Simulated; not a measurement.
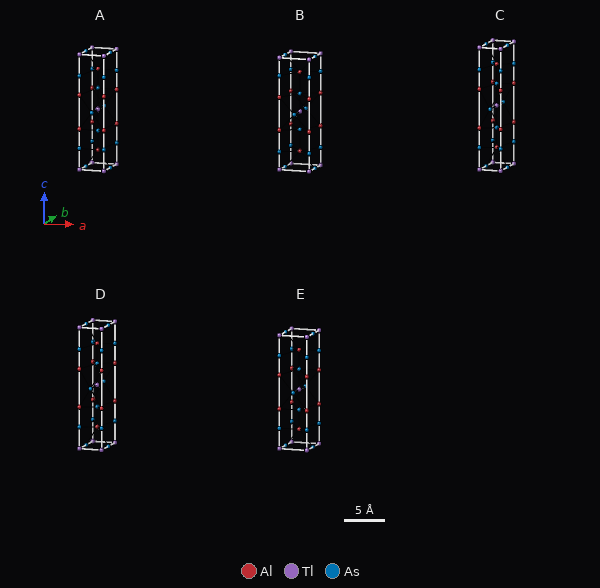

5 geometries from one relaxation of crystalline Al$_{2}$TlAs$_{3}$ (built on the Sr2PdO3-71 type type), in shuffled order. Style: ball-and-stick. Shown: the conventional cell (2 times the calculation's cell), slightly off an axis. Lengths and directions refer to the drawn axes.

Theory: DFT, PBEsol, plane waves, PAW. (plane-wave cutoff 420 eV; k-point mesh 8 × 8 × 8; occupations fermi dirac; smearing width 0.03 eV; no spin polarisation; cell and atoms relaxed; force threshold 0.01 eV/Å; at most 120 steps)

Put them in the order of the run, from the start to the converged end.

B, E, A, D, C. They are steps 0, 2, 4, 6, 14, at +797 meV per atom, +296 meV per atom, +132 meV per atom, +26.5 meV per atom relative to the last. The energy falls by 797 meV per atom in 12 accepted moves (14 points after the start). The largest force component goes from 4.5 to 0.0044 eV/Å. Pressure: 11.84 GPa at the start and 0.00 GPa at the end. The SCF was repeated twice at an unchanged geometry on a basis and grid sized afresh for the cell, which shifted the energy by 3.1 meV per atom at most. The largest moves relative to the cell, 0.32 Å, are those of As atoms. Largest moves by element: As 0.32 Å, Al 0.19 Å. Tl stays in place. The drawn cell changes as follows: a 4.031 → 2.876 Å (−28.6 %), b 4.561 → 5.286 Å (+15.9 %), c 14.586 → 15.914 Å (+9.1 %); the volume changes by −9.8 %. Near-neighbour distances that change, for instance: Tl–Tl 4.031 → 2.876 Å, As–As 4.031 → 2.876 Å, As–As 3.265 → 3.903 Å, As–Tl 2.336 → 2.873 Å. Among the angles between lasting bonds that change: As–Al–As 86.4° → 59.2°, Al–As–Al 93.6° → 120.8°, Al–As–Al 86.4° → 59.2°. The space group stays Immm (No. 71). The run took 2.5 min on 2 threads of AMD EPYC 7R13 Processor (Zen 3) (shared host), peak memory 0.9 GiB.
